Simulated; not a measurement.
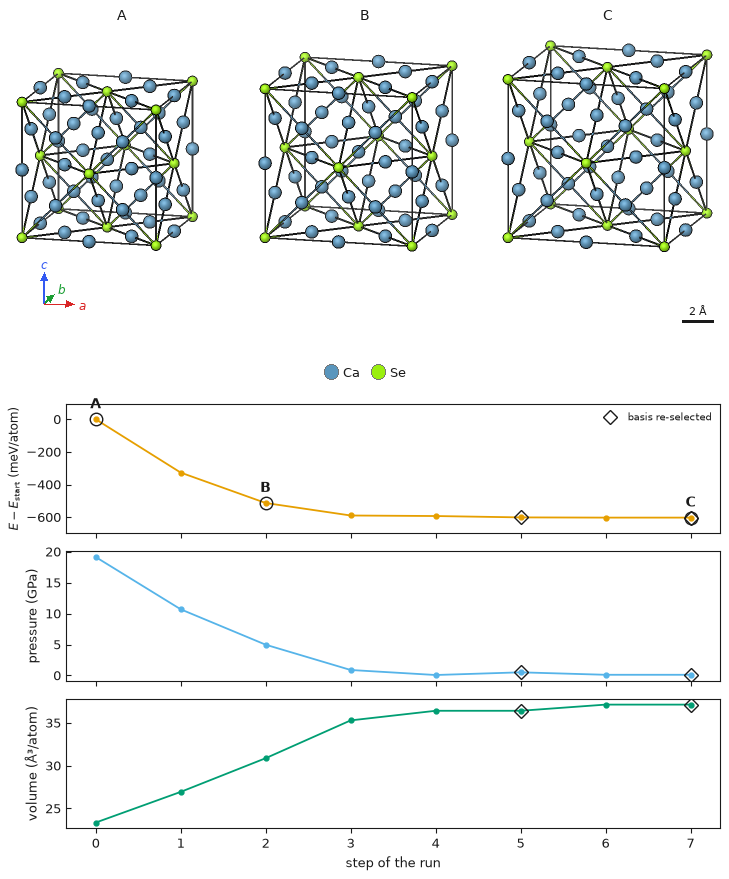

Frames of a relaxation of a crystal of Ca7Se (a generated structure, set up in Fm-3m) (coarse preliminary run), marked on the history of the run. Style: ball-and-stick. Shown: the conventional cell (4 times the calculation's cell), slightly off an axis. Lengths and directions refer to the drawn axes.

Level of theory: DFT PBE, scalar-relativistic, plane waves, PAW. Settings: plane-wave cutoff 420 eV; k-point mesh 4 × 4 × 4; occupations gaussian; smearing width 0.1 eV; no spin polarisation; cell and atoms relaxed; force threshold 0.04 eV/Å; at most 70 steps.

Describe the path.

The energy falls by 603 meV per atom in 5 accepted moves (7 points after the start). All forces vanish by symmetry, so only the cell relaxes. The pressure goes from 19.14 to 0.11 GPa. The SCF was repeated twice at an unchanged geometry on a basis and grid sized afresh for the cell, which shifted the energy by 8.4 meV per atom at most. The atoms keep their places relative to the cell (all moves are under 0.005 Å). The volume changes by +59.0 %, with a = b = c 9.075 → 10.592 Å (+16.7 %). Some distances before and after: Ca–Ca 3.209 → 3.745 Å, Ca–Se 3.209 → 3.745 Å. The space group stays Fm-3m (No. 225). Energy changes below include the shifts from bases selected anew. From step 0 to 2: volume +32.2 %, energy −513 meV per atom. From step 2 to 7: volume +20.3 %, energy −89.6 meV per atom.

| step | E − E(0), meV/atom | pressure, GPa | volume, Å³/atom | note |
| --- | --- | --- | --- | --- |
| 0 | 0.00 | 19.14 | 23.356 |  |
| 1 | -326.69 | 10.69 | 26.941 |  |
| 2 | -513.11 | 4.97 | 30.875 |  |
| 3 | -589.70 | 0.88 | 35.290 |  |
| 4 | -592.97 | 0.07 | 36.413 |  |
| 5 | -601.32 | 0.50 | 36.413 | same geometry, new basis |
| 6 | -602.65 | 0.11 | 37.134 |  |
| 7 | -602.68 | 0.11 | 37.134 | same geometry, new basis |

Cost: the PBE cell relaxation behind this (8 atoms in its input) took 24 s (wall time) on one thread of Intel Xeon 6975P-C (Granite Rapids), with a peak memory of 0.59 GiB. The command was `dft run input.yaml --threads 1 --pin off --max-ram 2048MiB --backend cpu --events-out ev --progress --plain --runs-dir out`. The host was shared with other jobs. The program was a development build.
